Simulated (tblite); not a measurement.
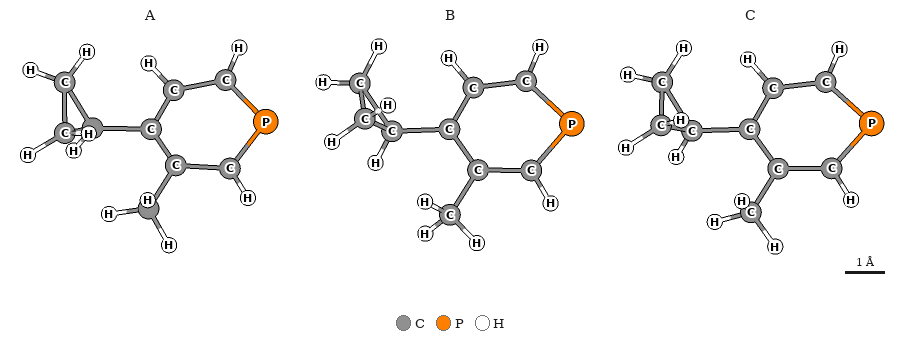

3 geometries from one relaxation of C9H11P, in shuffled order. A ball-and-stick model, seen from a free direction.

The calculation used GFN2-xTB geometry optimisation, gas phase (tblite). 

Q: Order the frames from highest to lowest energy.

A: A, C, B. They are steps 0, 50, 108, at +78.3 kJ/mol, +2.90 kJ/mol relative to the last. The largest move after the best rigid fit is that of an H atom, 0.86 Å. By element the largest moves are H 0.86 Å, C 0.43 Å, P 0.17 Å. Among the contacts that change: C–C 1.361 → 1.402 Å, C–H 1.116 → 1.079 Å, C–C 1.414 → 1.382 Å, C–C 1.517 → 1.490 Å. Bond angles that change, for instance: C–P–C 110.8° → 99.4°, C–C–P 115.8° → 127.1°, P–C–C 115.6° → 125.0°. Groups turn about C–C by about 45°, C–C by about 30°. After 108 geometry steps the energy has fallen by 78.3 kJ/mol.
